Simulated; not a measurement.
# Layer-resolved density of states of C/Co(0001)

The density of states of C/Co(0001), projected onto the atoms of each layer (PBE, 6 × 6 k-points in the plane). Symbols along the top name the layers, the dashed line is the Fermi level. The brightest or darkest 1 % of values share one colour.

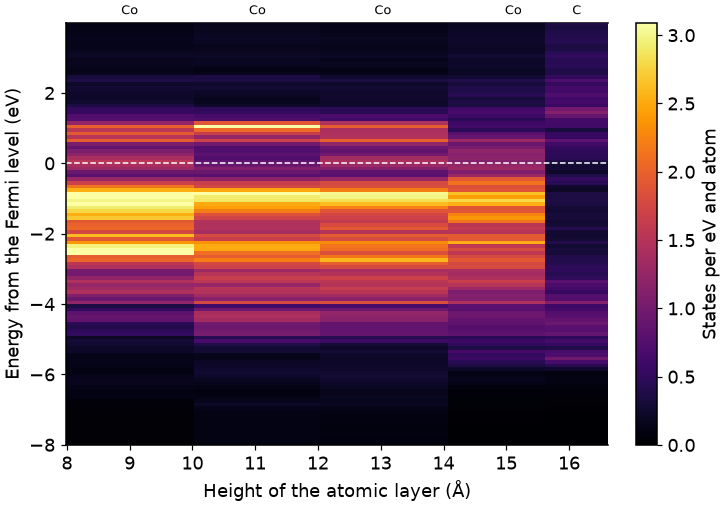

Within 1 eV of the Fermi level the Co layer at 9.0 Å has the most states, 1.65 per eV and atom, and the C layer at 16.1 Å the fewest, 0.42. There is one C atom to 10.9 Å² of surface. C sits on the upper face alone, in fcc hollows; whether it would rather sit elsewhere isn't told here. The lower face is bare.

Values given without a source come from calculations.

The run (relaxation of atoms and DOS, PBE, spin-polarised, Co8C, 18 atoms, k-mesh 6×6×1, cutoff 420 eV) took 20 min on 4 threads of Arm Neoverse V1, shared host.
